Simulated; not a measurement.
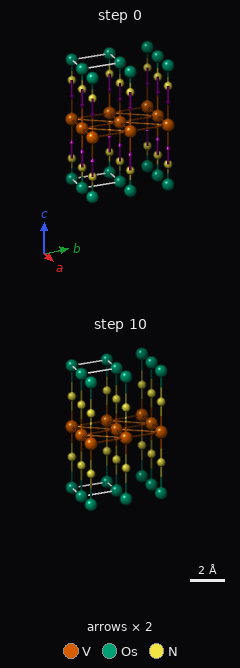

The structure of a crystal of VOsN$_{2}$ (a generated structure, set up in P6/mmm) (coarse preliminary run) before (top) and after (bottom) a relaxation, at one scale. The purple arrows give the displacements (the part carried along by the change of the cell is left out), magnified 2 times.

Style: ball-and-stick. Shown: the cell of the calculation, repeated 2 × 2 × 1 with one cell outlined, slightly off an axis.

Theory: DFT PBE, scalar-relativistic, plane waves, PAW.

Input
```yaml
crystal:
  lattice:
    - [3.00490159, 0.0, 0.0]
    - [-1.50245079, 2.60232111, 0.0]
    - [0.0, 0.0, 7.18399932]
  atoms:
    - { symbol: V, position: [0.0, 0.0, 0.5], spin: 2.0 }
    - { symbol: Os, position: [0.0, 0.0, 0.0], spin: 1.0 }
    - { symbol: "N", position: [0.0, 0.0, 0.17163959] }
    - { symbol: "N", position: [0.0, 0.0, 0.82836041] }
basis:
  ecutwfc: 420
kpoints:
  mp_grid: { grid: [6, 6, 4] }
hamiltonian:
  xc: pbe
scf:
  occupations: { method: gaussian, width: 0.1 }
  lower_state_search: "off"
output:
  forces: true
  stress: true
  eigenvalues: true
  populations: true
magnetization:
  spin_polarized: true
relax:
  adjacent_minimum: "off"
  f_tol: 0.04
  max_steps: 70
  cell: { stress_tol: 0.4 }
```

Run as
```bash
dft run input.yaml --threads 1 --pin off --max-ram 2560MiB --backend cpu --events-out ev --progress --plain --runs-dir out
```

Question: Describe what moved and what it gained.

Answer: The energy falls by 8527 meV per atom in 8 accepted moves (10 points after the start). Largest force component: 84 eV/Å at the start, 0.0017 eV/Å at the end. Pressure: 191.95 GPa at the start and −0.01 GPa at the end. At 2 points the geometry stayed and the basis and grid were re-selected for the new cell (energy shift of 1.7 meV per atom at most each time). The largest moves relative to the cell, 0.60 Å, are those of N3 and N4. N4 goes along −c. Os and V stay in place. The drawn cell changes as follows: a = b 3.005 → 2.787 Å (−7.2 %), c 7.184 → 7.378 Å (+2.7 %); the volume changes by −11.6 %. Some distances before and after: Os2–N3 1.233 → 1.863 Å, V1–N3 2.359 → 1.826 Å, Os2–Os2 3.005 → 2.787 Å, V1–V1 3.005 → 2.787 Å. The space group stays P6/mmm (No. 191). The program noted that the starting moments weren't kept. The run may lie on a higher electronic state than the lowest, so the end point isn't shown to be the ground-state structure.

Time and hardware: the PBE cell relaxation behind this (4 atoms in its input) took 3.3 min of wall time on one thread of Intel Xeon at 2.5 GHz (Skylake/Cascade Lake), with a peak memory of 0.49 GiB. The host was shared, so the time is rough. The program was a development build.
